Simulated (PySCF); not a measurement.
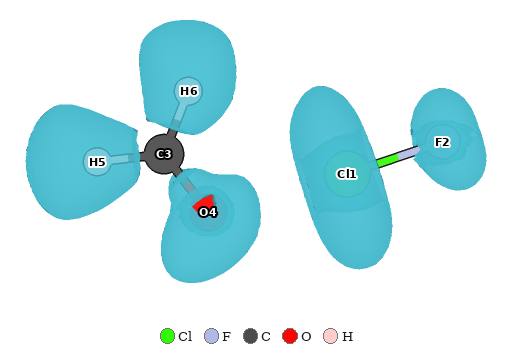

*ClF···CH2O. Isosurface of the electron localisation function at 0.75 (cyan), seen across its widest extent. Only the valence region is drawn (cores and ρ < 0.01 e/Å³ removed).*

Geometry: PBE0-D3(BJ)/def2-TZVPD.

All numbers below come from wB97M-D3(BJ)/def2-TZVPD, SCF density, gas phase (PySCF).

The calculation's input:

```
{"job": {"kind": "inter", "xc": "wB97M-D3(BJ)", "basis": "def2-TZVPD", "pairs": false}, "charge": 0, "multiplicity": 1, "parts": [{"atoms": "0-1", "charge": 0, "multiplicity": 1}, {"atoms": "2-5", "charge": 0, "multiplicity": 1}]}
Cl     0.522951     0.362220     0.272141
F     -0.368746    -0.895849    -0.317795
C      2.017149     1.907836     2.404178
O      1.808109     2.098898     1.236432
H      2.605617     2.628228     2.996836
H      1.630406     1.013052     2.921008
```

Command:

```sh
OMP_NUM_THREADS=1 python cluster_run.py task.json out
```

Identify the bonds, lone pairs and shells in this picture.

Answer. The ELF exceeds this value in two regions around hydrogen nuclei, one region on O in which the atom's valence shell and bonds are merged, one region wrapped around Cl (its lone pairs, merged into a ring or cap) and one region wrapped around F (its lone pairs, merged into a ring or cap).

Values along some short contacts:
Cl1···O4 (2.37 Å): the ELF dips to about 0.10 between them. C–O (1.20 Å): the ELF peaks at about 0.90 between the atoms (a short, multiple covalent bond).

The PySCF run behind this (6 atoms in its input) took 20 s of wall time on one thread of Intel Xeon 6975P-C, with a peak memory of 0.69 GiB. The host was shared with other jobs, which can slow a run.
